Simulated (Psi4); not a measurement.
**CH2NOSn (SMILES O=C=[N][SnH2]): UBHLYP/def2-SVP (core potential)**

Aim: the energy change on altering one bond length of CH2NOSn at UBHLYP/def2-SVP (core potential), from 2 runs. 

Program for the calculation: Psi4 1.11.

### 1 The structure to begin with

The species is CH2NOSn (6 atoms), meant as a doublet with charge 0. As SMILES, `O=C=[N][SnH2]`. The shape is that of a PBE0-D4/def2-TZVP optimisation.

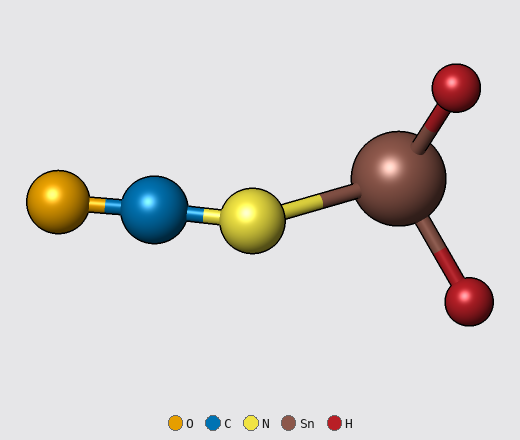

Viewed from a chosen angle; oxygen amber, carbon blue, nitrogen yellow, tin brown, hydrogen red.

### 2 Energy and forces at UBHLYP/def2-SVP (core potential)

Contents of input.json:

```json
{
 "schema_name": "qcschema_input",
 "schema_version": 1,
 "molecule": {
  "schema_name": "qcschema_molecule",
  "schema_version": 2,
  "symbols": ["O", "C", "N", "Sn", "H", "H"],
  "geometry": [2.96743693, -4.0247387, 2.31944985, 2.02087312, -2.27012799, 1.36948452, 1.15008732, -0.41063749, 0.40761393, -2.01917236, 0.99475183, -1.22756609, -0.89686402, 2.45494321, -3.90625287, -3.14280352, 3.13505564, 0.94977635],
  "molecular_charge": 0,
  "molecular_multiplicity": 2,
  "fix_symmetry": "c1"
 },
 "driver": "gradient",
 "model": {
  "method": "bhhlyp",
  "basis": "def2-SVP"
 },
 "keywords": {
  "reference": "uks",
  "puream": true,
  "e_convergence": 1e-09,
  "d_convergence": 1e-08,
  "scf_type": "pk",
  "dft_radial_points": 99,
  "dft_spherical_points": 590,
  "maxiter": 100,
  "scf_properties": ["WIBERG_LOWDIN_INDICES", "QUADRUPOLE", "DIPOLE"]
 }
}
```

Launch:

```bash
$ psi4 --qcschema input.json -n 1 --memory 2200MB
```

stdout:

```text
[...]
    !!!  WARNING: ECP capability is in beta. Please check occupations closely.  !!!
[...]
  Running in c1 symmetry.
[...]
  Nuclear repulsion =  157.383907045319376
[...]
  Multiplicity = 2
[...]
  Nalpha       = 23
  Nbeta        = 22
[...]
    Number of basis functions: 78
[...]
   @UKS iter   1:  -383.07412612682123   -1.67762e+00   8.47524e-03 DIIS/ADIIS
[...]
   @UKS iter  15:  -383.25804581493327   -3.29692e-12   6.24523e-09 DIIS
[...]
   @S^2 Observed:                7.532821746E-01
[...]
  @UKS Final Energy:  -383.25804581493327
   => Energetics <=
    Nuclear Repulsion Energy =            157.3839070453193756
    One-Electron Energy =                -918.6538990598928649
    Two-Electron Energy =                 398.6476711659555008
    DFT Exchange-Correlation Energy =     -20.6357249663152409
    Empirical Dispersion Energy =           0.0000000000000000
    VV10 Nonlocal Energy =                  0.0000000000000000
    Total Energy =                       -383.2580458149332685
[...]
 Multipole Moments:
 ------------------------------------------------------------------------------------
     Multipole            Electronic (a.u.)      Nuclear  (a.u.)        Total (a.u.)
 ------------------------------------------------------------------------------------
 L = 1.  Multiply by 2.5417464519 to convert [e a0] to [Debye]
 Dipole X            :        -40.0440201           38.9273593           -1.1166607
 Dipole Y            :         29.3694365          -28.7790783            0.5903582
 Dipole Z            :        -25.2630005           24.6250062           -0.6379943
 Magnitude           :                                                    1.4150939
 L = 2.  Multiply by 1.3450342976 to convert [e a0^2] to [Debye ang]
 Quadrupole XX       :       -271.2438101          237.7997006          -33.4441095
 Quadrupole XY       :        212.4342125         -209.6592812            2.7749313
[...]
  -Total Gradient:
     Atom            X                  Y                   Z
    ------   -----------------  -----------------  -----------------
       1        0.007540316730    -0.012677706652     0.007094698647
       2       -0.006955866611     0.004434752734    -0.003983795820
       3       -0.006012427607     0.012721170731    -0.006576895449
       4        0.004465240987    -0.004607569677     0.003086114551
       5        0.000649085433     0.000023092221    -0.000099333574
       6        0.000308516733     0.000107495204     0.000479202103
[...]
```

The result, in JSON:

```text
{
 "driver": "gradient",
 "model": {
  "method": "bhhlyp",
  "basis": "def2-SVP"
 },
 "success": true,
 "return_result": [0.007540316729801905, -0.01267770665176371, 0.007094698647137521, -0.006955866611412613, 0.004434752734422162, -0.003983795819900243, -0.006012427607105755, 0.012721170731303855, -0.006576895449471654, 0.00446524098678848, -0.004607569676553083, 0.0030861145509441523, 0.0006490854330404132, 2.3092221075278474e-05, -9.933357415575078e-05, 0.00030851673308555233, 0.0001074952038136942, 0.00047920210337330793],
 "properties": {
  "calcinfo_nbasis": 78,
  "calcinfo_nmo": 78,
  "calcinfo_nalpha": 23,
  "calcinfo_nbeta": 22,
  "calcinfo_natom": 6,
  "nuclear_repulsion_energy": 157.38390704531938,
  "return_energy": -383.25804581493327,
  "return_gradient": [0.007540316729801905, -0.01267770665176371, 0.007094698647137521, -0.006955866611412613, 0.004434752734422162, -0.003983795819900243, -0.006012427607105755, 0.012721170731303855, -0.006576895449471654, 0.00446524098678848, -0.004607569676553083, 0.0030861145509441523, 0.0006490854330404132, 2.3092221075278474e-05, -9.933357415575078e-05, 0.00030851673308555233, 0.0001074952038136942, 0.00047920210337330793],
  "scf_one_electron_energy": -918.6538990598929,
  "scf_two_electron_energy": 398.6476711659555,
  "scf_xc_energy": -20.63572496631524,
  "scf_dipole_moment": [-1.1166607155218813, 0.5903581681306562, -0.6379942920798989],
  "scf_total_energy": -383.25804581493327,
  "scf_total_gradient": [0.007540316729801905, -0.01267770665176371, 0.007094698647137521, -0.006955866611412613, 0.004434752734422162, -0.003983795819900243, -0.006012427607105755, 0.012721170731303855, -0.006576895449471654, 0.00446524098678848, -0.004607569676553083, 0.0030861145509441523, 0.0006490854330404132, 2.3092221075278474e-05, -9.933357415575078e-05, 0.00030851673308555233, 0.0001074952038136942, 0.00047920210337330793],
  "scf_iterations": 15
 }
}
```

Run time: 20 s. Hardware: 1 thread of Intel Xeon Platinum 8488C (Sapphire Rapids), shared host; peak memory 0.88 GiB.

### 3 The distorted shape at the same level

Contents of run.py:

```python
import psi4

psi4.set_memory('2200 MB')
psi4.set_num_threads(1)
psi4.set_output_file('output.dat', False)

molecule = psi4.geometry("""
0 2
O      1.392116    -2.361628     1.652683
C      0.891216    -1.433128     1.149983
N      0.430416    -0.449128     0.640983
Sn    -1.246684     0.294572    -0.224317
H     -0.474600     1.299100    -2.067100
H     -1.841284     1.427172     0.927883
units angstrom
symmetry c1
no_reorient
no_com
""")

psi4.set_options({
    'basis': 'def2-SVP',
    'reference': 'uks',
    'puream': True,
    'e_convergence': 1e-09,
    'd_convergence': 1e-08,
    'scf_type': 'pk',
    'dft_radial_points': 99,
    'dft_spherical_points': 590,
    'maxiter': 100,
})

e, wfn = psi4.gradient("bhhlyp", molecule=molecule, return_wfn=True)
psi4.oeprop(wfn, "WIBERG_LOWDIN_INDICES", "LOWDIN_CHARGES", "DIPOLE", title="BHHLYP")
print('gradient / Eh bohr^-1')
print(e.np.round(6))
print(f'energy = {wfn.energy():.10f} Eh')
```

Launch:

```bash
$ python run.py
```

output.dat (excerpt; [...] marks lines left out):

```text
[...]
    !!!  WARNING: ECP capability is in beta. Please check occupations closely.  !!!
[...]
  Running in c1 symmetry.
[...]
  Nuclear repulsion =  155.524930531524518
[...]
  Multiplicity = 2
[...]
  Nalpha       = 23
  Nbeta        = 22
[...]
    Number of basis functions: 78
[...]
   @UKS iter   1:  -383.03081586456261   -1.73840e+00   8.66837e-03 ADIIS/DIIS
[...]
   @UKS iter  16:  -383.22504440536534   -9.77707e-12   9.23981e-09 DIIS
[...]
   @S^2 Observed:                7.844085928E-01
[...]
  @UKS Final Energy:  -383.22504440536534
   => Energetics <=
    Nuclear Repulsion Energy =            155.5249305315245181
    One-Electron Energy =                -914.7430068677410873
    Two-Electron Energy =                 396.5963878211875340
    DFT Exchange-Correlation Energy =     -20.6033558903363314
    Empirical Dispersion Energy =           0.0000000000000000
    VV10 Nonlocal Energy =                  0.0000000000000000
    Total Energy =                       -383.2250444053653382
[...]
  -Total Gradient:
     Atom            X                  Y                   Z
    ------   -----------------  -----------------  -----------------
       1        0.008548615353    -0.013545835665     0.007738471944
       2       -0.009479602553     0.006426338693    -0.004871307337
       3       -0.004274952296     0.010248257088    -0.008166505848
       4       -0.009543860607    -0.019126048051     0.044724909895
       5        0.015397424712     0.018957472218    -0.036254751331
       6       -0.000651550421    -0.002959691908    -0.003168418770
[...]
 Multipole Moments:
 ------------------------------------------------------------------------------------
     Multipole            Electronic (a.u.)      Nuclear  (a.u.)        Total (a.u.)
 ------------------------------------------------------------------------------------
 L = 1.  Multiply by 2.5417464519 to convert [e a0] to [Debye]
 Dipole X            :         18.1915283          -19.3617484           -1.1702201
 Dipole Y            :         40.9257635          -40.4946237            0.4311398
 Dipole Z            :        -35.3296548           35.0242823           -0.3053725
 Magnitude           :                                                    1.2839583
[...]
```

Standard output:

```text
gradient / Eh bohr^-1
[[ 0.008549 -0.013546  0.007738]
 [-0.00948   0.006426 -0.004871]
 [-0.004275  0.010248 -0.008167]
 [-0.009544 -0.019126  0.044725]
 [ 0.015397  0.018957 -0.036255]
 [-0.000652 -0.00296  -0.003168]]
energy = -383.2250444054 Eh
```

Wall time 20 s (1 thread of Intel Xeon Platinum 8488C (Sapphire Rapids), shared host); peak memory 0.86 GiB.

### 4 What came out

Level: UBHLYP/def2-SVP (core potential).

| quantity | value |
| --- | --- |
| first shape: total energy | -383.25805 Eh |
| first shape: dipole moment | 3.60 D |
| first shape: HOMO energy (highest over α and β) | -7.51 eV |
| first shape: LUMO energy (lowest over α and β) | -2.96 eV |
| first shape: ⟨S²⟩ | 0.753 |
| first shape: largest force on an atom | 0.842 eV/Å |
| distorted shape: total energy | -383.22504 Eh |
| distorted shape: dipole moment | 3.26 D |
| distorted shape: HOMO energy (highest over α and β) | -7.73 eV |
| distorted shape: LUMO energy (lowest over α and β) | -3.26 eV |
| distorted shape: ⟨S²⟩ | 0.784 |
| distorted shape: largest force on an atom | 2.549 eV/Å |
| energy change with the Sn4–H5 bond stretched from 1.720 to 2.236 Å | 0.898 eV |

**Reading.** With the Sn4–H5 bond stretched from 1.720 to 2.236 Å the energy rises by 0.90 eV (86.6 kJ/mol). The first shape isn't relaxed at this level, so the change isn't measured from a minimum. The largest force (first shape) is 0.84 eV/Å: the shape isn't a stationary point for this species at this level.
